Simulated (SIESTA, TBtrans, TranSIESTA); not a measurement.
**BN in line between two Os chains (relaxed at zero bias, lead layers held): electron transport**

Wanted: T(E) and the current-voltage curve of BN in line between two Os chains (relaxed at zero bias, lead layers held). The current runs along the third cell vector; the first and last atoms are layers of the leads.

Main program and level: SIESTA 5.4.2, TranSIESTA 5.4.2 and TBtrans 5.4.2; PBEsol, numerical atomic orbitals (SZP), PseudoDojo norm-conserving files converted to PSML; Green functions with half-infinite leads, in the first sound run; inputs show where later runs differ.

### 1. Starting point

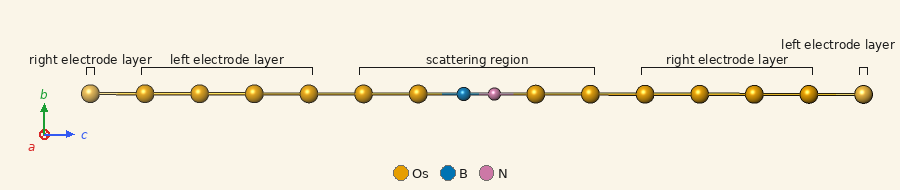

The starting structure, seen from the side, with the c axis across the page (osmium orange, boron blue, nitrogen pink). Some periodic images of atoms are drawn too.

The cell holds 14 atoms: 12 Os, 1 B and 1 N. Cell: a = 9.000 Å, b = 9.000 Å, c = 29.985 Å, α = 90.0°, β = 90.0°, γ = 90.0°. Regions: left electrode layer, 4 atoms (4 Os); scattering region, 6 atoms (4 Os, 1 B and 1 N); right electrode layer, 4 atoms (4 Os). Vacuum lies along a and b. The structure's axis is c.

### 2. Relaxing the channel

Contact distances set the coupling to the leads, so they are relaxed before any transport step; the lead layers are held so that they stay copies of the electrode cell.

Input file RELAX.fdf:

```
SystemLabel RELAX
NumberOfAtoms 14
NumberOfSpecies 3
%block ChemicalSpeciesLabel
  1 76 Os
  2 5 B
  3 7 N
%endblock ChemicalSpeciesLabel
LatticeConstant 1.0 Ang
%block LatticeVectors
  9.000000 0.000000 0.000000
  0.000000 9.000000 0.000000
  0.000000 0.000000 29.985000
%endblock LatticeVectors
AtomicCoordinatesFormat Ang
%block AtomicCoordinatesAndAtomicSpecies
  4.500000 4.500000 1.140000 1
  4.500000 4.500000 3.420000 1
  4.500000 4.500000 5.700000 1
  4.500000 4.500000 7.980000 1
  4.500000 4.500000 10.260000 1
  4.500000 4.500000 12.540000 1
  4.500000 4.500000 14.440600 2
  4.500000 4.500000 15.720600 3
  4.500000 4.500000 17.445000 1
  4.500000 4.500000 19.725000 1
  4.500000 4.500000 22.005000 1
  4.500000 4.500000 24.285000 1
  4.500000 4.500000 26.565000 1
  4.500000 4.500000 28.845000 1
%endblock AtomicCoordinatesAndAtomicSpecies
XC.Functional GGA
XC.Authors PBEsol
PAO.BasisSize DZP
PAO.EnergyShift 0.01 Ry
PAO.SplitNorm 0.15
Mesh.Cutoff 300 Ry
ElectronicTemperature 800 K
Spin non-polarized
MaxSCFIterations 100
SCF.MustConverge false
SCF.DM.Tolerance 0.0002
SCF.H.Tolerance 0.002 eV
SCF.Mixer.Method Pulay
SCF.Mixer.Weight 0.1
SCF.Mixer.History 10
WriteMullikenPop 1
%block kgrid.MonkhorstPack
  1 0 0 0.0
  0 1 0 0.0
  0 0 4 0.0
%endblock kgrid.MonkhorstPack
MD.TypeOfRun Broyden
MD.Steps 40
MD.MaxForceTol 0.05 eV/Ang
MD.MaxDispl 0.15 Ang
Geometry.Must.Converge false
WriteForces true
WriteMDXmol true
%block Geometry.Constraints
  atom [1 -- 4]
  atom [11 -- 14]
%endblock Geometry.Constraints
```

Run with:

```bash
> OMP_NUM_THREADS=1 mpirun -n 4 siesta RELAX.fdf > relax.out
```

The program printed:

```text
[set-up: chosen lines alone; mixer, timer, moment and ruler lines and repeats of a warning are left out throughout]
                           *  WELCOME TO SIESTA  *
reinit: Reading from file RELAX.fdf
reinit: System Label: RELAX
Semicore shell(s) with  8 electrons included in the valence for Os
%block PAO.Basis                 # Define Basis set
# WARNING: This information might be incomplete!
Os                    5                    # Species label, number of l-shells
 n=5   0   1                         # n, l, Nzeta
   2.625
   1.000
 n=6   0   2                         # n, l, Nzeta
   6.406      4.701
   1.000      1.000
 n=5   1   1                         # n, l, Nzeta
   3.094
   1.000
 n=6   1   1                         # n, l, Nzeta
   6.406
   1.000
 n=5   2   2                         # n, l, Nzeta
   5.047      3.452
   1.000      1.000
B                     2                    # Species label, number of l-shells
 n=2   0   2                         # n, l, Nzeta
   5.254      3.677
   1.000      1.000
 n=2   1   2 P   1                   # n, l, Nzeta, Polarization, NzetaPol
   6.368      4.462
   1.000      1.000
N                     2                    # Species label, number of l-shells
 n=2   0   2                         # n, l, Nzeta
   3.944      2.622
   1.000      1.000
 n=2   1   2 P   1                   # n, l, Nzeta, Polarization, NzetaPol
   4.772      3.157
   1.000      1.000
%endblock PAO.Basis
siesta: System type = chain
initatomlists: Number of atoms, orbitals, and projectors:     14   254   400
redata: Spin configuration                          = none
redata: Mesh Cutoff                                 =   300.0000 Ry
redata: Max. number of SCF Iter                     =      100
Total number of electrons:   200.000000
siesta: k-grid: Number of k-points = 3
  [ 1 -- 4 ]
  [ 11 -- 14 ]
                        Begin Broyden opt. move =      0
Attempting to read DM from file... Failed...
InitMesh: MESH = 96 x 96 x 320 = 2949120
InitMesh: Mesh cutoff (required, used) =   300.000   314.456 Ry
[...]
iscf     Eharris(eV)        E_KS(eV)     FreeEng(eV)     dDmax    Ef(eV) dHmax(eV)
   scf:    1   -33076.125176   -33233.568433   -33234.006801  1.212444 -2.562774 32.967624
   scf:    2   -30847.745271   -32556.426724   -32556.803110  2.117903 -3.243095116.061749
   scf:    3   -32579.269701   -33179.551952   -33180.015224  2.224698 -3.172428 41.938176
   scf:    4   -33046.821592   -33204.272527   -33204.680801  1.626955 -3.336072 40.239745
   scf:    5   -33188.784890   -33256.046034   -33256.506633  0.810040 -3.468209 26.863012
   scf:    6   -33234.677135   -33282.151532   -33282.638019  0.530764 -3.764105 14.221438
   scf:    7   -33275.771570   -33291.724437   -33292.269678  0.404190 -3.972951 12.729693
   scf:    8   -33294.630860   -33298.010407   -33298.567586  0.249841 -4.095079  5.355112
   scf:    9   -33267.012369   -33289.564581   -33290.062653  0.402659 -4.374993 16.501790
   scf:   10   -33301.271997   -33296.921335   -33297.446892  0.180216 -4.405964  8.889897
   scf:   11   -33301.202983   -33300.087112   -33300.635818  0.126518 -4.414793  2.773064
   scf:   12   -33298.828240   -33300.120574   -33300.670183  0.135671 -4.398491  3.367918
[... 144 or more further cycles, with the geometry moves between them ...]
   scf:    3   -33303.638943   -33301.163146   -33301.675967  0.759646 -4.343051  0.991526
   scf:    4   -33301.230745   -33301.229443   -33301.742077  0.028277 -4.343281  0.128111
   scf:    5   -33301.228892   -33301.230344   -33301.743113  0.002645 -4.343222  0.077311
   scf:    6   -33301.230257   -33301.230725   -33301.743439  0.002102 -4.343271  0.043200
   scf:    7   -33301.230870   -33301.230867   -33301.743538  0.000717 -4.343202  0.020861
   scf:    8   -33301.230823   -33301.230872   -33301.743554  0.000673 -4.343171  0.015918
   scf:    9   -33301.230809   -33301.230853   -33301.743559  0.000693 -4.343113  0.012447
   scf:   10   -33301.230891   -33301.230874   -33301.743564  0.000173 -4.343106  0.011679
   scf:   11   -33301.230922   -33301.230900   -33301.743569  0.000169 -4.342973  0.003447
   scf:   12   -33301.230876   -33301.230889   -33301.743570  0.000083 -4.342927  0.003885
   scf:   13   -33301.230908   -33301.230898   -33301.743571  0.000041 -4.342912  0.002182
   scf:   14   -33301.230880   -33301.230889   -33301.743571  0.000035 -4.342893  0.001194
SCF Convergence by DM+H criterion
max |DM_out - DM_in|         :     0.0000353977
max |H_out - H_in|      (eV) :     0.0011936960
SCF cycle converged after 14 iterations
[...]
siesta: E_KS(eV) =           -33301.2309
[...]
Max    0.010857    constrained
[...]
outcoor: Relaxed atomic coordinates (Ang):
[...]
siesta: Final energy (eV):
siesta:  Band Struct. =   -6450.466186
siesta:       Kinetic =    9448.455316
siesta:       Hartree =   24621.705553
siesta:         Edftu =       0.000000
siesta:       Eso     =       0.000000
siesta:    Ext. field =       0.000000
siesta:         Exch. =   -6319.519335
siesta:         Corr. =    -454.852580
siesta:     Bulk bias =       0.000000
siesta:   Exch.-corr. =   -6774.371915
siesta:  Ion-electron =  -60434.941572
siesta:       Ion-ion =    -162.078271
siesta:       Ekinion =       0.000000
siesta: D3 dispersion =       0.000000
siesta:         Total =  -33301.230889
siesta:         Fermi =      -4.342893
siesta: Atomic forces (eV/Ang):
siesta:      1   -0.000000    0.000000    1.208688
siesta:      2    0.000000   -0.000000   -0.431469
siesta:      3   -0.000000   -0.000000   -1.397210
siesta:      4   -0.000000   -0.000000    0.135725
siesta:      5    0.000000   -0.000000   -0.001681
siesta:      6    0.000000   -0.000000    0.005037
siesta:      7    0.000000    0.000000   -0.010857
siesta:      8    0.000000    0.000000   -0.002555
siesta:      9    0.000000   -0.000000    0.001076
siesta:     10   -0.000000   -0.000000   -0.008226
siesta:     11    0.000000    0.000000    0.268415
siesta:     12   -0.000000   -0.000000    1.273534
siesta:     13   -0.000000    0.000000   -0.202619
siesta:     14    0.000000   -0.000000   -0.851571
siesta: ----------------------------------------
siesta:    Tot    0.000000   -0.000000   -0.013714
[...]
WARNING: BASIS_ENTHALPY and BASIS_HARRIS_ENTHALPY files are deprecated. They will be removed in future releases.
[...]
Mulliken Atomic Populations:
Atom #   charge [q] valence [e]  Species
     1    -0.011388   16.011388  Os
     2     0.031151   15.968849  Os
     3    -0.022613   16.022613  Os
     4     0.004539   15.995461  Os
     5     0.017269   15.982731  Os
     6     0.180337   15.819663  Os
     7    -0.543186    3.543186  B
     8     0.073331    4.926669  N
     9     0.308241   15.691759  Os
    10    -0.040656   16.040656  Os
    11    -0.000877   16.000877  Os
    12    -0.008285   16.008285  Os
    13     0.022832   15.977168  Os
    14    -0.010698   16.010698  Os
--------------------
 Total     0.000000
[...]
Job completed
Job completed
```

Wall time 1.9 min (4 MPI ranks of Arm Neoverse V2, shared host); peak memory 1.1 GiB.

The steps of the relaxation:

| step | energy less that of the first step (eV) |
| --- | --- |
| 1 | 0.0000 |
| 2 | -0.5057 |
| 3 | -0.6427 |
| 4 | -0.7181 |
| 5 | -0.7500 |
| 6 | -0.7526 |

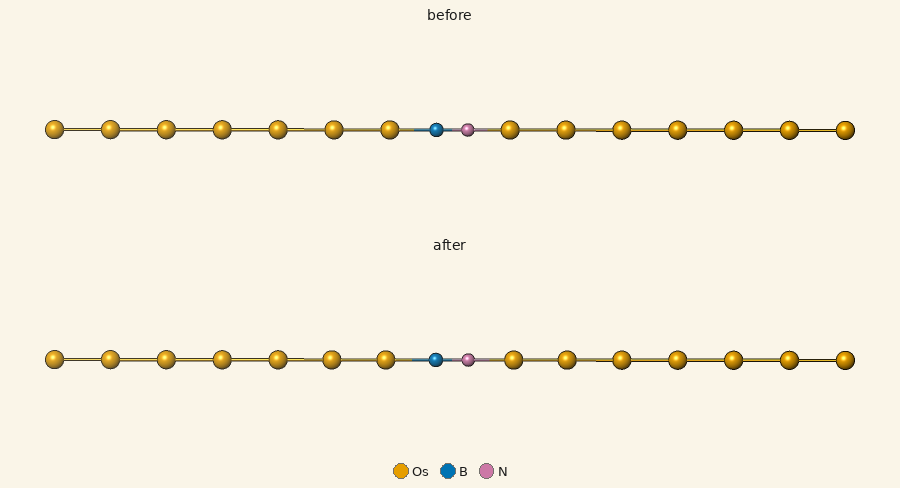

The structure before and after the relaxation, drawn at the same scale.

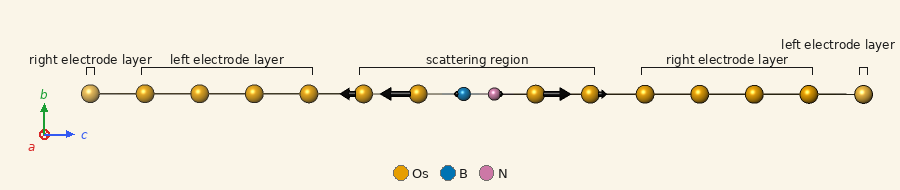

Displacements in the relaxation, exaggerated; the longest in the cell stands for 0.16 Å. Some periodic images of atoms are drawn too.

The atoms that moved most (Å):

| atom | dx | dy | dz | length |
| --- | --- | --- | --- | --- |
| Os6 | 0.000 | 0.000 | -0.165 | 0.165 |
| Os9 | 0.000 | 0.000 | 0.149 | 0.149 |
| Os5 | 0.000 | 0.000 | -0.088 | 0.088 |
| Os10 | 0.000 | 0.000 | 0.049 | 0.049 |
| B7 | 0.000 | 0.000 | -0.023 | 0.023 |
| N8 | 0.000 | 0.000 | 0.020 | 0.020 |

Final coordinates:

```xyz
14
Lattice="9.0000 0.0000 0.0000 0.0000 9.0000 0.0000 0.0000 0.0000 29.9850" Properties=species:S:1:pos:R:3
Os    4.5000    4.5000    1.1400
Os    4.5000    4.5000    3.4200
Os    4.5000    4.5000    5.7000
Os    4.5000    4.5000    7.9800
Os    4.5000    4.5000   10.1723
Os    4.5000    4.5000   12.3754
B     4.5000    4.5000   14.4173
N     4.5000    4.5000   15.7402
Os    4.5000    4.5000   17.5942
Os    4.5000    4.5000   19.7739
Os    4.5000    4.5000   22.0050
Os    4.5000    4.5000   24.2850
Os    4.5000    4.5000   26.5650
Os    4.5000    4.5000   28.8450
```

This step gave:

| Item | Value |
| --- | --- |
| free energy | -33301.7436 eV |
| Fermi energy | -4.343 eV |
| orbitals | 254 |
| largest force component on a free atom | 0.01086 eV/Å |
| geometry steps | 7 |

The path lists 6 of the run's 7 geometries; the energy of the last one is missing from the table. From the first geometry to the last the energy changes by -0.753 eV.

### 3. The electrode

This step: PBEsol, numerical atomic orbitals (SZP), PseudoDojo norm-conserving files converted to PSML; periodic bulk run (SIESTA 5.4.2).

System of this step: principal layer of the lead. The cell holds 4 atoms: 4 Os. Cell: a = 9.000 Å, b = 9.000 Å, c = 9.120 Å, α = 90.0°, β = 90.0°, γ = 90.0°. Vacuum lies along a and b. The structure's axis is c.

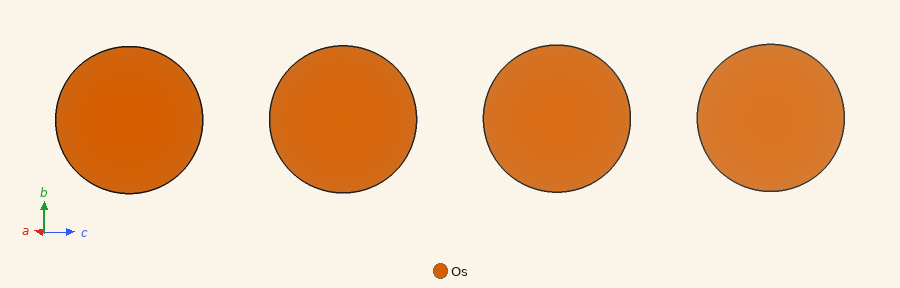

The cell of this step (osmium orange).

First the electrode alone: a periodic run of one principal layer, saved for the self-energies. Its Fermi level is the reference for all that follows.

Input file ELEC.fdf:

```
SystemLabel ELEC
NumberOfAtoms 4
NumberOfSpecies 3
%block ChemicalSpeciesLabel
  1 76 Os
  2 5 B
  3 7 N
%endblock ChemicalSpeciesLabel
LatticeConstant 1.0 Ang
%block LatticeVectors
  9.000000 0.000000 0.000000
  0.000000 9.000000 0.000000
  0.000000 0.000000 9.120000
%endblock LatticeVectors
AtomicCoordinatesFormat Ang
%block AtomicCoordinatesAndAtomicSpecies
  4.500000 4.500000 1.140000 1
  4.500000 4.500000 3.420000 1
  4.500000 4.500000 5.700000 1
  4.500000 4.500000 7.980000 1
%endblock AtomicCoordinatesAndAtomicSpecies
XC.Functional GGA
XC.Authors PBEsol
PAO.BasisSize SZP
PAO.EnergyShift 0.01 Ry
PAO.SplitNorm 0.15
Mesh.Cutoff 300 Ry
ElectronicTemperature 300 K
Spin non-polarized
MaxSCFIterations 200
SCF.MustConverge true
SCF.DM.Tolerance 0.0001
SCF.H.Tolerance 0.001 eV
SCF.Mixer.Method Pulay
SCF.Mixer.Weight 0.1
SCF.Mixer.History 10
WriteMullikenPop 1
%block kgrid.MonkhorstPack
  1 0 0 0.0
  0 1 0 0.0
  0 0 34 0.0
%endblock kgrid.MonkhorstPack
Diag.ParallelOverK true
TS.HS.Save true
TS.DE.Save true
```

Run with:

```bash
> OMP_NUM_THREADS=1 mpirun -n 4 siesta ELEC.fdf > main.lead.out
```

The program printed:

```text
[set-up: chosen lines alone; mixer, timer, moment and ruler lines and repeats of a warning are left out throughout]
                           *  WELCOME TO SIESTA  *
reinit: Reading from file ELEC.fdf
reinit: System Label: ELEC
Semicore shell(s) with  8 electrons included in the valence for Os
%block PAO.Basis                 # Define Basis set
# WARNING: This information might be incomplete!
Os                    5                    # Species label, number of l-shells
 n=5   0   1                         # n, l, Nzeta
   2.625
   1.000
 n=6   0   1                         # n, l, Nzeta
   6.406
   1.000
 n=5   1   1                         # n, l, Nzeta
   3.094
   1.000
 n=6   1   1                         # n, l, Nzeta
   6.406
   1.000
 n=5   2   1                         # n, l, Nzeta
   5.047
   1.000
B                     2                    # Species label, number of l-shells
 n=2   0   1                         # n, l, Nzeta
   5.254
   1.000
 n=2   1   1 P   1                   # n, l, Nzeta, Polarization, NzetaPol
   6.368
   1.000
N                     2                    # Species label, number of l-shells
 n=2   0   1                         # n, l, Nzeta
   3.944
   1.000
 n=2   1   1 P   1                   # n, l, Nzeta, Polarization, NzetaPol
   4.772
   1.000
%endblock PAO.Basis
siesta: System type = chain
initatomlists: Number of atoms, orbitals, and projectors:      4    52   128
redata: Spin configuration                          = none
redata: Mesh Cutoff                                 =   300.0000 Ry
redata: Max. number of SCF Iter                     =      200
Total number of electrons:    64.000000
siesta: k-grid: Number of k-points = 18
Attempting to read DM from file... Failed...
InitMesh: MESH = 96 x 96 x 96 = 884736
InitMesh: Mesh cutoff (required, used) =   300.000   306.235 Ry
[...]
iscf     Eharris(eV)        E_KS(eV)     FreeEng(eV)     dDmax    Ef(eV) dHmax(eV)
   scf:    1   -10971.170373   -10978.064475   -10978.085680  1.348769 -2.365334  3.940506
   scf:    2   -10978.473027   -10978.273417   -10978.294749  0.011336 -2.552905  3.241410
   scf:    3   -10978.991107   -10978.714910   -10978.737366  0.041022 -3.402051  0.207280
   scf:    4   -10978.718608   -10978.716978   -10978.739621  0.004346 -3.423706  0.095132
   scf:    5   -10978.719991   -10978.718614   -10978.741028  0.008159 -3.320194  0.041660
   scf:    6   -10978.718671   -10978.718644   -10978.741070  0.000273 -3.325303  0.029925
   scf:    7   -10978.718613   -10978.718654   -10978.741165  0.002106 -3.337217  0.004401
   scf:    8   -10978.718648   -10978.718651   -10978.741165  0.000066 -3.337645  0.003688
   scf:    9   -10978.718647   -10978.718649   -10978.741165  0.000104 -3.339706  0.003881
   scf:   10   -10978.718676   -10978.718663   -10978.741168  0.000288 -3.338212  0.000397
   scf:   11   -10978.718663   -10978.718663   -10978.741168  0.000001 -3.338196  0.000358
SCF Convergence by DM+H criterion
max |DM_out - DM_in|         :     0.0000012308
max |H_out - H_in|      (eV) :     0.0003582675
SCF cycle converged after 11 iterations
[...]
siesta: E_KS(eV) =           -10978.7187
[...]
Max    0.000000    constrained
[...]
siesta: Final energy (eV):
siesta:  Band Struct. =   -2037.274097
siesta:       Kinetic =    3096.524341
siesta:       Hartree =    8043.784875
siesta:         Edftu =       0.000000
siesta:       Eso     =       0.000000
siesta:    Ext. field =       0.000000
siesta:         Exch. =   -2079.179493
siesta:         Corr. =    -148.571043
siesta:     Bulk bias =       0.000000
siesta:   Exch.-corr. =   -2227.750536
siesta:  Ion-electron =  -19686.200090
siesta:       Ion-ion =    -205.077252
siesta:       Ekinion =       0.000000
siesta: D3 dispersion =       0.000000
siesta:         Total =  -10978.718663
siesta:         Fermi =      -3.338196
[...]
WARNING: BASIS_ENTHALPY and BASIS_HARRIS_ENTHALPY files are deprecated. They will be removed in future releases.
[...]
Mulliken Atomic Populations:
Atom #   charge [q] valence [e]  Species
     1     0.000000   16.000000  Os
     2    -0.000000   16.000000  Os
     3     0.000000   16.000000  Os
     4    -0.000000   16.000000  Os
--------------------
 Total    -0.000000
[...]
Job completed
Job completed
```

Run time: 3.2 s. Hardware: 4 MPI ranks; peak memory 0.74 GiB.

This step gave:

- free energy: -10978.7412 eV
- Fermi energy: -3.338 eV
- orbitals: 52
- largest coupling past the next principal layer: 0 eV

SIESTA lists orbital radii in bohr. The longest on the lead's atoms, 6.41 bohr, is 3.39 Å, so two such orbitals overlap up to 6.78 Å; the nearest atoms of layers two apart are 11.40 Å apart. The projectors of the pseudopotentials let the Hamiltonian reach a little farther than the overlap.

A principal layer may touch only the next one. The stored Hamiltonian has no element past the next layer.

[end of part 1 of 5]

[Logs are printed without paths, hosts, clocks, repeated set-up lines and the standing remarks that a program may print on its own settings, such as how far it seeks lower states.]

[Hosts, paths, dates, database ids (printed as entryN), source tags and the programs' standing remarks are cut or masked in the printed files.]

[The hand estimate by Mott's formula is printed only where it lies within 25 % of the full integral.]
